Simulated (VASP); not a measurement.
# Band offsets between ZnO and GaN

The map shows the density of states layer by layer in a superlattice of wurtzite ZnO and GaN, 32 atoms joined at (101̄0) planes. Calculated in VASP with the LDA functional (a plane-wave cutoff of 520 eV and 7 × 5 × 1 k-points). The diagram gives the band edges of the two bulk crystals, lined up by the potentials at the atomic cores on either side of the contact; the numbers are gaps in eV. For HSE06 the line-up is the same and the bulk edges are recomputed.

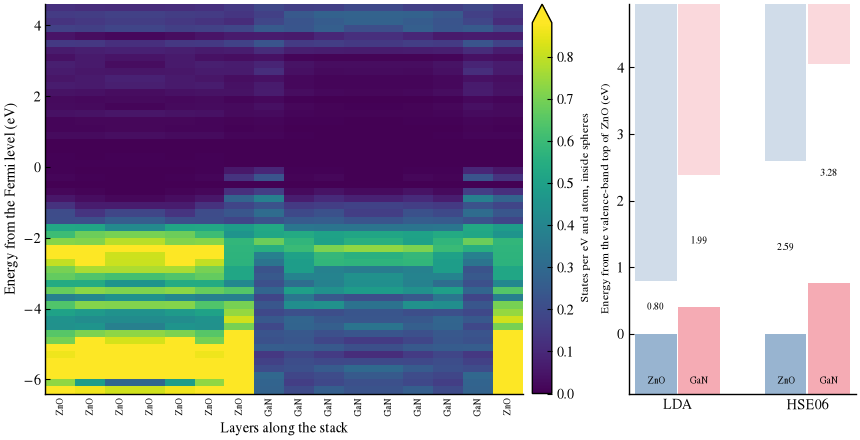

LDA puts the valence-band top of GaN 0.40 eV above that of ZnO and its conduction-band bottom 1.59 eV above. HSE06 puts the valence-band top of GaN 0.77 eV above that of ZnO and its conduction-band bottom 1.46 eV above. So the choice of functional moves these offsets by up to 0.4 eV. Where a computed gap is too small, the real conduction edge lies higher than drawn, which can change the order of the edges. The superlattice itself has a gap of 0.36 eV; its lowest empty states are too few to show in the map. Both share the in-plane lattice of ZnO. The map also shows states at the contact itself that lie above the filled states of either inside.

Run time: 2 min on 8 MPI ranks of AMD EPYC 9R45 (Zen 5), shared host (VASP, SCF and DOS, LDA, ZnGaNO, 32 atoms, k-mesh 7×5×1, cutoff 520 eV).
